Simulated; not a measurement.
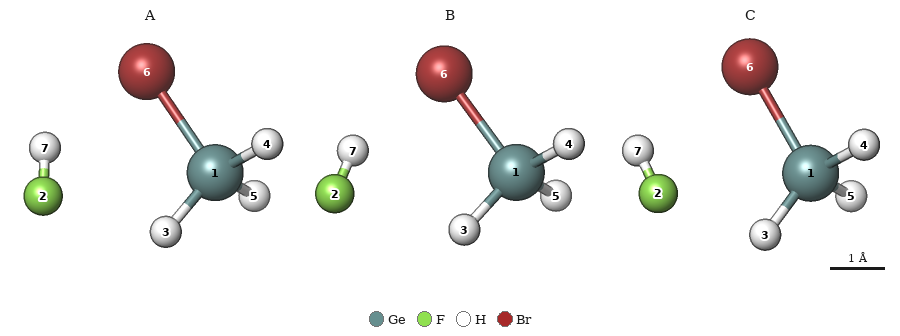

3 geometries from one relaxation of GeH4BrF, in shuffled order. Style: ball-and-stick. Shown at a tilt.

The run was meant to prepare an end point of a later path (reaction) calculation, from a guessed geometry; whether the relaxed structure still is that end point isn't judged here.

The calculation used RKS PBE/def2-SVP. Settings: no spin polarisation; force threshold 0.03 eV/Å; at most 50 steps.

Question: Put them in the order of the run, from the start to the converged end.

Answer: C, A, B. They are steps 0, 3, 6, at +0.244 eV, +0.066 eV relative to the last. F2 moves most after the best rigid fit: 0.44 Å. Largest moves by element: F 0.44 Å, H 0.28 Å, Br 0.18 Å, Ge 0.11 Å. Near-neighbour distances that change, for instance: Ge1–Br6 2.390 → 2.359 Å, F2–H7 0.931 → 0.944 Å, Ge1–H3 1.530 → 1.538 Å. Among the angles between lasting bonds that change: H3–Ge1–Br6 117.8° → 105.8°, H4–Ge1–Br6 102.7° → 105.9°. Over 5 accepted moves (6 points after the start) the energy falls by 0.244 eV. Largest force component: 0.47 eV/Å at the start, 0.024 eV/Å at the end. The line search rejected the trial step at point 2 of the run, counted from 0.

Run time: the PBE/def2-SVP relaxation behind this (7 atoms in its input) took 12 s of wall time on 2 threads of Intel Xeon Platinum 8259CL (Skylake/Cascade Lake), with a peak memory of 0.16 GiB. The host was shared, so the time is rough. The program was a development build.
